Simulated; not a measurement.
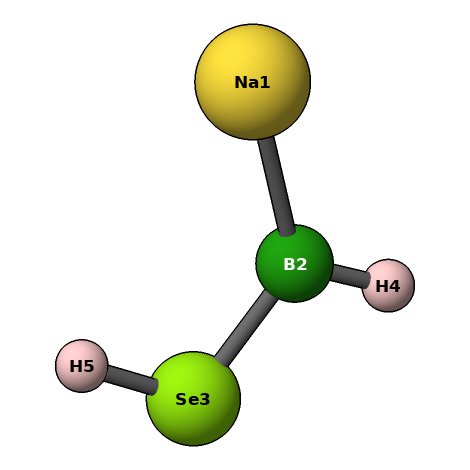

The questions are on Mulliken charges. Computed geometry: PBE0-D4/def2-TZVP optimisation. No frequency run is at hand to confirm it as a minimum. Properties computed with RKS PBE0-D4/def2-TZVP.

> Which atom carries the highest charge (most positive or least negative)?

Na1 (0.47 e).

> And the lowest?

B2 (−0.43 e).

List the Mulliken charges.

| atom | value (e) |
| --- | --- |
| Na1 | 0.47 |
| B2 | −0.43 |
| Se3 | −0.14 |
| H4 | 0.02 |
| H5 | 0.09 |

Mulliken values depend strongly on the basis set and can even reverse the polarity of a bond.

Time and hardware: the PBE0-D4/def2-TZVP run behind this (5 atoms in its input) took 23 s (wall time) on 2 threads of Arm Neoverse N1. The host was shared with other jobs. The program was a development build.
